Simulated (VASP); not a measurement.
**Re: a series in biaxial strain in the (0001) plane**

Wanted: the elastic response of Re to biaxial strain in the (0001) plane, with a fit that predicts a row left out.

Calculated with VASP 6.6.1; r2SCAN; plane waves and PAW (Re), in the first sound run; inputs show where later runs differ.

### Step 1. The starting structure

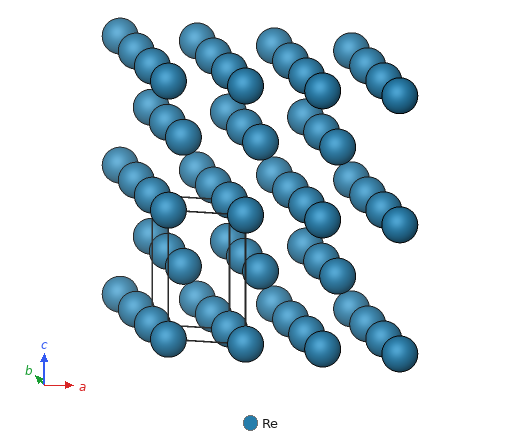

The cell as given, slightly off an axis (rhenium blue). 3×3×2 cells are drawn. Some periodic images of atoms are drawn too.

### Step 2. Relax the crystal, r2SCAN

The series starts from the cell that this level prefers, so that zero strain is near zero stress.

Level: r2SCAN; plane waves and PAW (Re).

INCAR reads:

```
SYSTEM = Re
PREC = Accurate
ENCUT = 450
EDIFF = 1E-07
NELM = 120
ISMEAR = 1
SIGMA = 0.15
LREAL = .FALSE.
ALGO = Normal
METAGGA = R2SCAN
LASPH = .TRUE.
NBANDS = 13
LORBIT = 11
LWAVE = .FALSE.
LCHARG = .FALSE.
KPAR = 8
IBRION = 2
NSW = 40
ISIF = 3
EDIFFG = -0.005
POTIM = 0.4
```

POSCAR reads:

```
Re
1.0
    2.7600000000      0.0000000000      0.0000000000
   -1.3800000000      2.3902301144      0.0000000000
    0.0000000000      0.0000000000      4.4574000000
Re
2
Direct
    0.0000000000      0.0000000000      0.0000000000
    0.3333333333      0.6666666667      0.5000000000
```

KPOINTS reads:

```
Automatic mesh
0
Gamma
24 24 13
0 0 0
```

PAW data sets: Re (PBE family, release 64).

Command:

```
> mpirun -np 8 vasp_std
```

Output:

```text
[banner, memory and clock lines left out]
running    8 mpi-ranks, on    1 nodes
[...]
|                                                                             |
|           W    W    AA    RRRRR   N    N  II  N    N   GGGG   !!!           |
|           W    W   A  A   R    R  NN   N  II  NN   N  G    G  !!!           |
|           W    W  A    A  R    R  N N  N  II  N N  N  G       !!!           |
|           W WW W  AAAAAA  RRRRR   N  N N  II  N  N N  G  GGG   !            |
|           WW  WW  A    A  R   R   N   NN  II  N   NN  G    G                |
|           W    W  A    A  R    R  N    N  II  N    N   GGGG   !!!           |
|                                                                             |
|     For optimal performance we recommend to set                             |
|       NCORE = 2 up to number-of-cores-per-socket                            |
|     NCORE specifies how many cores store one orbital (NPAR=cpu/NCORE).      |
|     This setting can greatly improve the performance of VASP for DFT.       |
[...]
DAV:   3    -0.104898953828E+03    0.50761E-04   -0.94073E-05 19078   0.139E-01    0.114E-02
DAV:   4    -0.104898954175E+03   -0.34707E-06   -0.39987E-06 18440   0.177E-02    0.335E-03
DAV:   5    -0.104898953911E+03    0.26425E-06   -0.69514E-08 10206   0.124E-02    0.140E-03
DAV:   6    -0.104898953849E+03    0.61787E-07   -0.29826E-08  8440   0.400E-03
   2 F= -.10489895E+03 E0= -.10489929E+03  d E =-.520211E-04
 trial-energy change:   -0.000052  1 .order   -0.000052   -0.000345    0.000241
 step:   0.5886(harm=  0.5886)  dis= 0.00000  next Energy=  -104.899003 (dE=-0.102E-03)
[...]
N       E                     dE             d eps       ncg     rms          rms(c)
DAV:   1    -0.104899055146E+03   -0.10123E-03   -0.58831E-03 17321   0.247E+00    0.405E-02
DAV:   2    -0.104899009636E+03    0.45510E-04   -0.53662E-05 20012   0.985E-02    0.210E-02
DAV:   3    -0.104899002724E+03    0.69125E-05   -0.15575E-05 19084   0.566E-02    0.476E-03
DAV:   4    -0.104899003152E+03   -0.42847E-06   -0.66197E-07 18023   0.721E-03    0.137E-03
DAV:   5    -0.104899003235E+03   -0.82928E-07   -0.12128E-08  8196   0.511E-03
   3 F= -.10489900E+03 E0= -.10489934E+03  d E =-.101407E-03
[...]
reached required accuracy - stopping structural energy minimisation
```

Run time: 90 s. Hardware: 8 MPI ranks of AMD EPYC 9R45, shared host; peak memory 1.8 GiB.

The logs omit lines about the potential files and the build; timing stands in the text.

OUTCAR, selected parts (step 2):

```text
  Total       -0.0051979     -0.0051979     -0.0039477      0.0000000      0.0000000      0.0000000
  in kB       -0.2831708     -0.2831708     -0.2150619      0.0000000      0.0000000      0.0000000
  external PRESSURE =      -0.2604678 kB  Pullay stress =       0.0000000 kB

 POSITION                                       TOTAL-FORCE (eV/Angst)
 -----------------------------------------------------------------------------------
      0.00000      0.00000      0.00000        -0.000000      0.000000      0.000000
     -0.00000      1.59257      2.23156         0.000000      0.000000      0.000000
 -----------------------------------------------------------------------------------
    total drift:                                0.000000     -0.000000     -0.000000

  FREE ENERGIE OF THE ION-ELECTRON SYSTEM (eV)
  ---------------------------------------------------
  free  energy   TOTEN  =      -104.8990032349 eV

  energy  without entropy=     -104.9000281861  energy(sigma->0) =     -104.89934489

 reached required accuracy - stopping structural energy minimisation

[... 3 further parts left out ...]
[key lines of the parts left out:]
E-fermi :   7.6862
```

This run gave:

- energy(sigma→0) of the program: -104.8993 eV
- stress, compression positive: xx, yy, zz -0.03, -0.03, -0.02 GPa
- volume: 29.409 Å³
- ionic steps: 3

### Step 3. Strain along the normal, r2SCAN

One member in full: the plane is strained by 0.5 %, and the strain along the normal is moved by secant steps until the normal stress is under 0.012 GPa or five steps are spent; the atoms relax at each step.

This step took 3 runs, each at a new trial strain with the atoms of the one before; the last is shown.

Level: r2SCAN; plane waves and PAW (Re).

INCAR, as its differences from that of step 2:

```diff
@@ -15,7 +15,7 @@
 LCHARG = .FALSE.
-KPAR = 8
-IBRION = 2
-NSW = 40
-ISIF = 3
-EDIFFG = -0.005
-POTIM = 0.4
+KPAR = 2
+IBRION = 1
+NSW = 25
+ISIF = 2
+EDIFFG = -0.004
+POTIM = 0.3
```

POSCAR reads:

```
Re
1.0
    2.7722041060      0.0000000000      0.0000000000
   -1.3861020530      2.4007991800      0.0000000000
    0.0000000000      0.0000000000      4.4480738840
Re
2
Direct
    0.0000000000      0.0000000000      0.0000000000
    0.3333333333      0.6666666667      0.5000000000
```

KPOINTS is that of step 2.

Command:

```
> mpirun -np 2 vasp_std
```

Output:

```text
[banner, memory and clock lines left out]
running    2 mpi-ranks, on    1 nodes
[...]
[... a notice as in an earlier step ...]

 LDA part: xc-table for (None), standard interpolation
 POSCAR, INCAR and KPOINTS ok, starting setup
[...]
entering main loop
       N       E                     dE             d eps       ncg     rms          rms(c)
DAV:   1    -0.581118200423E+02   -0.58112E+02   -0.67308E+03 22114   0.127E+03
DAV:   2    -0.104573538191E+03   -0.46462E+02   -0.40807E+02 18538   0.285E+02
DAV:   3    -0.106114384913E+03   -0.15408E+01   -0.14150E+01 19221   0.588E+01
DAV:   4    -0.106136572284E+03   -0.22187E-01   -0.22020E-01 17814   0.482E+00
[...]
DAV:  13    -0.104895397357E+03    0.79689E-06   -0.39899E-08 10371   0.997E-03    0.216E-03
DAV:  14    -0.104895397462E+03   -0.10490E-06   -0.11473E-08  9476   0.406E-03    0.123E-03
DAV:  15    -0.104895397505E+03   -0.42482E-07   -0.86864E-09  8996   0.343E-03
   1 F= -.10489540E+03 E0= -.10489575E+03  d E =-.104895E+03
 BRION: g(F)=  0.337E-48 g(S)=  0.000E+00
 reached required accuracy - stopping structural energy minimisation
```

It took 2.9 min on 2 MPI ranks; peak memory 0.43 GiB.

From OUTCAR (step 3):

```text
  Total       -0.7129756     -0.7129756      0.0005743      0.0000000      0.0000000      0.0000000
  in kB      -38.5862186    -38.5862186      0.0310836      0.0000000      0.0000000      0.0000000
  external PRESSURE =     -25.7137845 kB  Pullay stress =       0.0000000 kB

 POSITION                                       TOTAL-FORCE (eV/Angst)
 -----------------------------------------------------------------------------------
      0.00000      0.00000      0.00000        -0.000000      0.000000      0.000000
     -0.00000      1.60053      2.22404         0.000000     -0.000000      0.000000
 -----------------------------------------------------------------------------------
    total drift:                                0.000000     -0.000000     -0.000000

  FREE ENERGIE OF THE ION-ELECTRON SYSTEM (eV)
  ---------------------------------------------------
  free  energy   TOTEN  =      -104.8953975048 eV

  energy  without entropy=     -104.8964570167  energy(sigma->0) =     -104.89575068

[... 2 parts as in an earlier step ...]

[... 2 further parts left out ...]
[key lines of the parts left out:]
E-fermi :   7.5898
```

Read from the output:

* energy(sigma→0) of the program: -104.8958 eV
* stress, compression positive: xx, yy, zz -3.86, -3.86, 0.00 GPa
* ionic steps: 1

### Step 4. The whole series

The other members went through these steps as far as the tables show, with the same cutoff and, step by step, the same mesh; 26 runs are not shown. The session took 2.8 core hours (wall time by ranks) on a shared machine.

```
in-plane strain (%)  strain along the normal (%)  in-plane stress, tension positive (GPa)  energy above the unstrained row (meV/atom)
             -2.000                        1.289                                  -18.071                                      31.764
             -1.500                        0.965                                  -13.163                                      17.443
             -1.000                        0.654                                   -8.440                                       7.556
             -0.500                        0.330                                        ?                                           ?
                  0                       -0.004                                    0.023                                       0.000
              0.500                       -0.337                                    3.859                                       1.797
              1.000                       -0.692                                    7.342                                       7.012
              1.500                       -1.067                                   10.502                                      15.292
              2.000                       -1.451                                   13.407                                      26.376
```

### Step 5. A fit to the known rows

Fitting a parabola to the 8 known rows (e: strain in %) gives stress = − 0.5958 e² + 7.880 e + 0.03827 in GPa; the residuals are 0.024 GPa r.m.s.

For the withheld row, e = -0.5, the fit gives -4.050 GPa.

### Step 6. Prediction against calculation

The calculation gives -4.059 GPa, so the prediction is 0.009 GPa too high, within twice the residual of the fit.

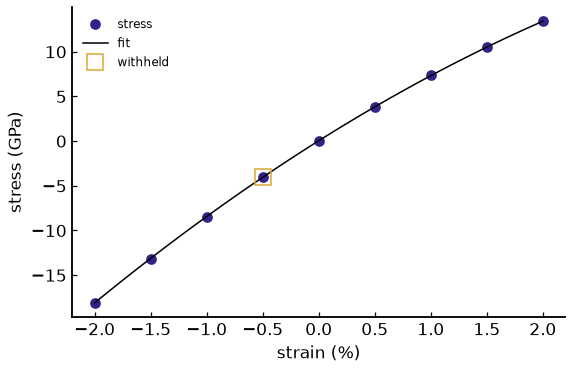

The rows, the fit and the withheld row.

Slopes at zero strain, from cubics through all rows: strain ratio -0.668, stress over strain 791 GPa. For (0001) the ratio is −2C₁₃/C₃₃.

### Step 7. Summary of results

| Item | Value |
| --- | --- |
| error of the predicted stress | 0.009 GPa |
| ratio of normal to in-plane strain | -0.668 |
| biaxial modulus | 791 GPa |

**Reading.** As a check, the curvature of the energy gives 793 GPa for the same modulus (energy per volume = M × strain²), 0 % from the slope of the stress. These are static values: temperature and zero-point motion are left out. In a metal the slopes also depend on mesh and smearing, which were held through the series.

[Lines on the potential files, build, host, timing and source positions are cut from VASP's logs without a mark.]

[Logs are printed without paths, hosts, clocks, repeated set-up lines and the standing remarks that a program may print on its own settings, such as how far it seeks lower states.]

[Hosts, paths, dates, database ids (printed as entryN), source tags and the programs' standing remarks are cut or masked in the printed files.]

[In band tables of VASP the shares of atoms and orbitals are scaled to a sum of 1 inside the atoms' spheres.]
